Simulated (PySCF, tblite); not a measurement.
**C6H11B2F: geometry, infrared bands and NMR shifts**

Aim: predict the infrared bands and NMR shifts of C6H11B2F (`CC=C=CBCCBF`).

Computed with tblite 0.8.0 and PySCF 2.14.0, with density-fitted response routines of our own, on a single molecule in the gas phase. Atoms are numbered from 0 throughout.

### 1 Starting geometry

20 atoms, charge 0, multiplicity 1; geometry from: force field or distance geometry start.

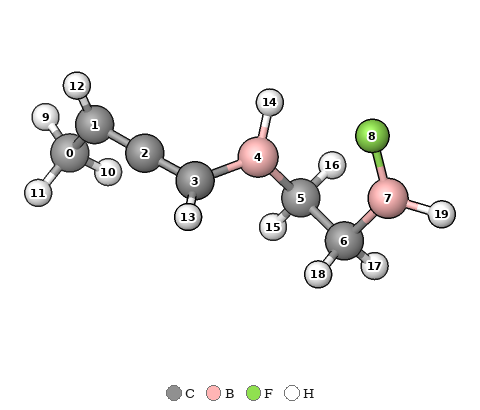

As it starts; carbon grey, boron pink, fluorine green, hydrogen white, atoms numbered; sticks join atoms by distance.

### 2 Geometry optimisation with GFN2-xTB

What the job is given:

```
{"job": {"kind": "relax", "xc": "GFN2-xTB", "basis": "xTB"}, "charge": 0, "multiplicity": 1}
C     -3.667600    -0.067000    -0.632700
C     -2.950600     0.908300     0.203200
C     -1.725800     0.549400     0.545400
C     -0.511100     0.200700     0.843300
B      0.566500     0.590100    -0.174100
C      1.319900    -0.470000    -1.092200
C      2.521300    -1.042700    -0.364800
B      3.506700     0.151200    -0.006100
F      3.103200     1.512600     0.102900
H     -4.417000     0.436300    -1.279900
H     -2.985200    -0.596100    -1.334900
H     -4.123300    -0.826400     0.050300
H     -3.298000     1.833500     0.577400
H     -0.377100    -0.324900     1.750600
H      0.669500     1.740600    -0.459000
H      0.678300    -1.297900    -1.393300
H      1.731700     0.062100    -1.973500
H      3.036400    -1.729100    -1.064100
H      2.239000    -1.560700     0.567500
H      4.678000    -0.059300    -0.098200
```

The run is started by

```bash
OMP_NUM_THREADS=1 python probes_run.py task.json out
```

One launch serves the whole session: the jobs run in the order shown.

What it wrote:

```text
step      E/eV     max force
  0    -696.10235    3.172
  1    -696.37869    3.370
  2    -696.44272    3.088
  3    -696.56499    0.848
  4    -696.61624    0.597
  5    -696.67937    0.689
  6    -696.70195    0.476
  7    -696.72643    0.355
  8    -696.74278    0.486
  9    -696.75730    0.341
 10    -696.76783    0.243
 11    -696.77789    0.217
 12    -696.78646    0.294
 13    -696.79380    0.255
 14    -696.80033    0.196
 15    -696.80699    0.189
 16    -696.81426    0.250
 17    -696.82203    0.239
 18    -696.82988    0.218
 19    -696.83732    0.195
 20    -696.84381    0.180
 21    -696.84957    0.188
 22    -696.85523    0.160
 23    -696.86056    0.164
 24    -696.86480    0.170
 25    -696.86807    0.160
 26    -696.87140    0.150
 27    -696.87552    0.208
 28    -696.87981    0.182
 29    -696.88323    0.134
 30    -696.88571    0.112
 31    -696.88781    0.115
 32    -696.88994    0.113
 33    -696.89206    0.106
 34    -696.89414    0.102
 35    -696.89650    0.110
 36    -696.89960    0.156
 37    -696.90357    0.154
 38    -696.90793    0.152
 39    -696.91210    0.175
 40    -696.91632    0.157
 41    -696.92075    0.175
 42    -696.92471    0.140
 43    -696.92807    0.120
 44    -696.93119    0.186
 45    -696.93409    0.125
 46    -696.93695    0.144
 47    -696.94004    0.136
 48    -696.94369    0.142
 49    -696.94781    0.162
 50    -696.95300    0.193
 51    -696.95785    0.184
 52    -696.96248    0.182
 53    -696.96708    0.182
 54    -696.97128    0.165
 55    -696.97540    0.129
 56    -696.98009    0.118
 57    -696.98388    0.122
 58    -696.98763    0.170
 59    -696.99009    0.109
 60    -696.99188    0.086
 61    -696.99418    0.093
 62    -696.99694    0.138
 63    -696.99901    0.124
 64    -697.00077    0.113
 65    -697.00214    0.074
 66    -697.00335    0.093
 67    -697.00513    0.089
 68    -697.00675    0.094
 69    -697.00799    0.090
 70    -697.00986    0.139
 71    -697.01315    0.179
 72    -697.01796    0.158
 73    -697.02318    0.158
 74    -697.02785    0.176
 75    -697.03264    0.178
 76    -697.03662    0.270
 77    -697.04260    0.215
 78    -697.04715    0.182
 79    -697.05073    0.107
 80    -697.05203    0.115
 81    -697.05460    0.136
 82    -697.05641    0.121
 83    -697.05774    0.078
 84    -697.05881    0.075
 85    -697.05991    0.086
 86    -697.06102    0.111
 87    -697.06227    0.083
 88    -697.06362    0.077
 89    -697.06522    0.082
 90    -697.06648    0.130
 91    -697.06766    0.095
 92    -697.06846    0.066
 93    -697.06934    0.059
 94    -697.07009    0.085
 95    -697.07141    0.092
 96    -697.07230    0.075
 97    -697.07305    0.074
 98    -697.07396    0.076
 99    -697.07531    0.092
100    -697.07698    0.118
101    -697.07798    0.104
102    -697.07994    0.139
103    -697.08149    0.110
104    -697.08426    0.101
105    -697.08629    0.139
106    -697.08875    0.136
107    -697.09113    0.165
108    -697.09383    0.110
109    -697.09634    0.134
110    -697.09619    0.262
111    -697.10045    0.114
112    -697.10215    0.127
113    -697.10504    0.085
114    -697.10646    0.096
115    -697.10847    0.099
116    -697.11046    0.073
117    -697.11177    0.076
118    -697.11298    0.067
119    -697.11402    0.076
120    -697.11539    0.073
121    -697.11633    0.058
122    -697.11709    0.061
123    -697.11756    0.055
124    -697.11797    0.048
125    -697.11835    0.039
126    -697.11869    0.034
127    -697.11885    0.032
128    -697.11914    0.034
129    -697.11940    0.038
130    -697.11970    0.058
131    -697.11997    0.050
132    -697.12024    0.052
133    -697.12057    0.038
134    -697.12100    0.043
135    -697.12143    0.044
136    -697.12182    0.041
137    -697.12219    0.040
138    -697.12256    0.042
139    -697.12293    0.037
140    -697.12322    0.040
141    -697.12343    0.042
142    -697.12360    0.032
143    -697.12378    0.031
144    -697.12405    0.031
145    -697.12437    0.034
146    -697.12468    0.038
147    -697.12504    0.040
148    -697.12550    0.041
149    -697.12610    0.039
150    -697.12677    0.047
151    -697.12750    0.054
152    -697.12805    0.081
153    -697.12919    0.092
154    -697.13036    0.080
155    -697.13286    0.090
156    -697.13360    0.066
157    -697.13469    0.076
158    -697.13561    0.051
159    -697.13602    0.053
160    -697.13657    0.044
161    -697.13698    0.067
162    -697.13741    0.038
163    -697.13767    0.052
164    -697.13793    0.033
165    -697.13820    0.039
166    -697.13839    0.031
167    -697.13857    0.028
168    -697.13873    0.030
169    -697.13891    0.029
170    -697.13912    0.036
171    -697.13940    0.043
172    -697.13982    0.052
173    -697.14055    0.057
174    -697.14184    0.076
175    -697.14354    0.093
176    -697.14553    0.156
177    -697.14672    0.139
178    -697.14862    0.097
179    -697.14995    0.107
180    -697.15141    0.190
181    -697.15311    0.130
182    -697.15490    0.107
183    -697.15670    0.070
184    -697.15710    0.198
185    -697.15887    0.105
186    -697.15965    0.073
187    -697.16084    0.081
188    -697.16145    0.053
189    -697.16234    0.055
190    -697.16288    0.074
191    -697.16338    0.060
192    -697.16384    0.030
193    -697.16413    0.068
194    -697.16435    0.033
195    -697.16455    0.030
196    -697.16478    0.025
197    -697.16491    0.024
198    -697.16511    0.025
199    -697.16523    0.027
200    -697.16533    0.033
201    -697.16541    0.018
202    -697.16548    0.018
203    -697.16554    0.019
204    -697.16560    0.019
205    -697.16572    0.020
206    -697.16582    0.024
207    -697.16591    0.023
208    -697.16603    0.024
209    -697.16617    0.029
210    -697.16636    0.031
211    -697.16656    0.054
212    -697.16679    0.034
213    -697.16703    0.034
214    -697.16724    0.027
215    -697.16738    0.025
216    -697.16748    0.029
217    -697.16756    0.031
218    -697.16767    0.032
219    -697.16783    0.026
220    -697.16801    0.024
221    -697.16817    0.031
222    -697.16832    0.026
223    -697.16848    0.026
224    -697.16862    0.025
225    -697.16874    0.018
226    -697.16882    0.017
227    -697.16887    0.014
228    -697.16891    0.010
```

Run time: 2.8 s. Hardware: 1 thread of Arm Neoverse N1, shared host; peak memory 0.18 GiB.

Step by step: (not every step is listed)

| step | energy from step 0 (eV) | largest force (eV/Å) |
| --- | --- | --- |
| 0 | 0.0000 | 3.1719 |
| 1 | -0.2763 | 3.3700 |
| 2 | -0.3404 | 3.0884 |
| 3 | -0.4626 | 0.8484 |
| 4 | -0.5139 | 0.5975 |
| 5 | -0.5770 | 0.6889 |
| 6 | -0.5996 | 0.4760 |
| 7 | -0.6241 | 0.3553 |
| 8 | -0.6404 | 0.4864 |
| 29 | -0.7809 | 0.1342 |
| 50 | -0.8506 | 0.1934 |
| 71 | -0.9108 | 0.1789 |
| 92 | -0.9661 | 0.0664 |
| 113 | -1.0027 | 0.0854 |
| 134 | -1.0186 | 0.0427 |
| 155 | -1.0305 | 0.0897 |
| 176 | -1.0432 | 0.1556 |
| 197 | -1.0626 | 0.0244 |
| 218 | -1.0653 | 0.0324 |
| 223 | -1.0661 | 0.0263 |
| 224 | -1.0663 | 0.0251 |
| 225 | -1.0664 | 0.0185 |
| 226 | -1.0665 | 0.0175 |
| 227 | -1.0665 | 0.0144 |
| 228 | -1.0666 | 0.0103 |

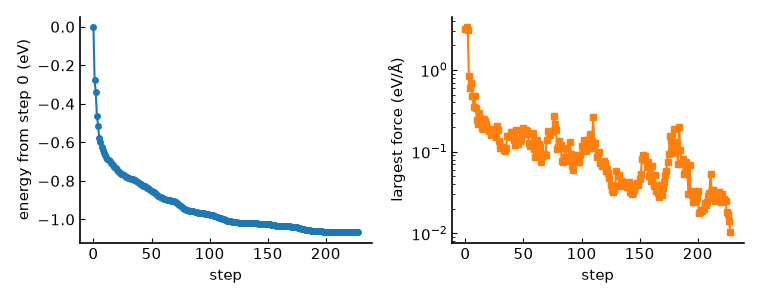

Energy and force, step by step.

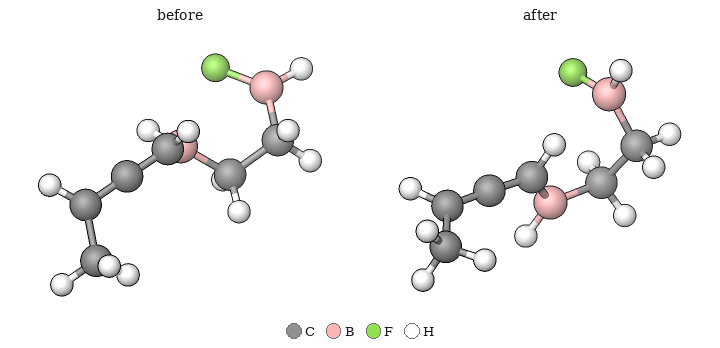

The geometry before (left) and after (right).

Close pairs (by a distance rule), those that changed most:

| bond | before (Å) | after (Å) | change (Å) |
| --- | --- | --- | --- |
| B7–F8 | 1.424 | 1.321 | -0.103 |
| C3–H13 | 1.057 | 1.091 | +0.034 |
| C0–C1 | 1.471 | 1.501 | +0.030 |
| C0–H11 | 1.118 | 1.090 | -0.029 |
| C1–C2 | 1.321 | 1.295 | -0.026 |
| C1–H12 | 1.057 | 1.083 | +0.026 |
| C0–H10 | 1.113 | 1.087 | -0.026 |
| C5–C6 | 1.517 | 1.541 | +0.024 |

The final coordinates are the input of the step that follows.

### 3 Infrared spectrum with GFN2-xTB

What the job is given:

```
{"job": {"kind": "ir", "xc": "GFN2-xTB", "basis": "xTB"}, "charge": 0, "multiplicity": 1}
C     -3.856504     0.129583     0.227529
C     -2.662282     1.037567     0.180796
C     -1.437340     0.636784     0.055039
C     -0.210304     0.217468    -0.120663
B      0.459207     0.078775    -1.497558
C      1.957499    -0.397952    -1.618104
C      2.591143    -0.986796    -0.342637
B      2.598113    -0.010153     0.898134
F      2.738306     1.288701     0.702190
H     -4.501691     0.320169    -0.629903
H     -3.550189    -0.913009     0.211196
H     -4.432919     0.317386     1.132823
H     -2.872077     2.097237     0.258266
H      0.371769    -0.006965     0.774582
H     -0.136252     0.362195    -2.466616
H      2.076624    -1.110139    -2.440215
H      2.538093     0.481617    -1.918385
H      3.635283    -1.241689    -0.561208
H      2.103312    -1.933461    -0.101684
H      2.585061    -0.356640     2.024293
```

What it wrote:

```text
mode    cm-1     km/mol
  1      32.3      0.73
  2      48.0      1.62
  3      78.5      1.17
  4     108.4      1.02
  5     139.7      0.15
  6     142.2      9.20
  7     180.9      3.12
  8     196.3      2.87
  9     218.1      1.06
 10     239.3      0.41
 11     401.2      2.13
 12     451.5      0.93
 13     506.7      6.59
 14     535.2      3.16
 15     590.3      4.44
 16     662.0     12.17
 17     679.5     49.73
 18     780.3     85.69
 19     824.7    131.53
 20     849.0    107.79
 21     870.9     29.04
 22     888.8     11.86
 23     925.5     16.38
 24     990.6      2.09
 25    1032.3      3.62
 26    1047.1      4.41
 27    1053.4     32.27
 28    1065.5      2.39
 29    1071.0      4.59
 30    1134.4     73.22
 31    1153.3      0.77
 32    1163.9     84.62
 33    1240.8     73.26
 34    1275.0    296.32
 35    1298.4      9.42
 36    1314.1     32.97
 37    1392.6     18.97
 38    1404.7    179.34
 39    1455.5      8.60
 40    1472.6      9.00
 41    1479.0      4.23
 42    1486.8      2.56
 43    2049.1    371.32
 44    2572.5    160.57
 45    2627.5    131.20
 46    2917.9     53.40
 47    2920.7    139.48
 48    2928.6     33.67
 49    2956.6     49.03
 50    2985.1     48.18
 51    2997.7     30.56
 52    3011.7     43.11
 53    3025.2     10.86
 54    3050.5     32.55
```

Wall time 1.2 s (1 thread of Arm Neoverse N1, shared host); peak memory 0.18 GiB.

Which atoms move in the most intense modes:

| cm⁻¹ | km/mol | atoms |
| --- | --- | --- |
| 825 | 131.5 | B4 21 %, C6 20 %, H14 13 % |
| 849 | 107.8 | C6 22 %, H18 15 %, H17 13 %, B7 12 % |
| 1275 | 296.3 | B7 61 %, F8 17 % |
| 1405 | 179.3 | C3 37 %, C1 35 % |
| 2049 | 371.3 | C2 66 %, C1 20 %, C3 13 % |
| 2572 | 160.6 | H19 92 % |
| 2628 | 131.2 | H14 92 % |
| 2921 | 139.5 | H13 92 % |

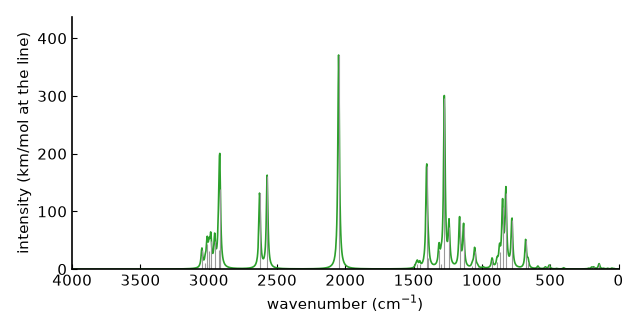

The infrared spectrum from these modes, unscaled. Lines are broadened to a width of 14 cm⁻¹ (Lorentzian).

[end of part 1 of 2]
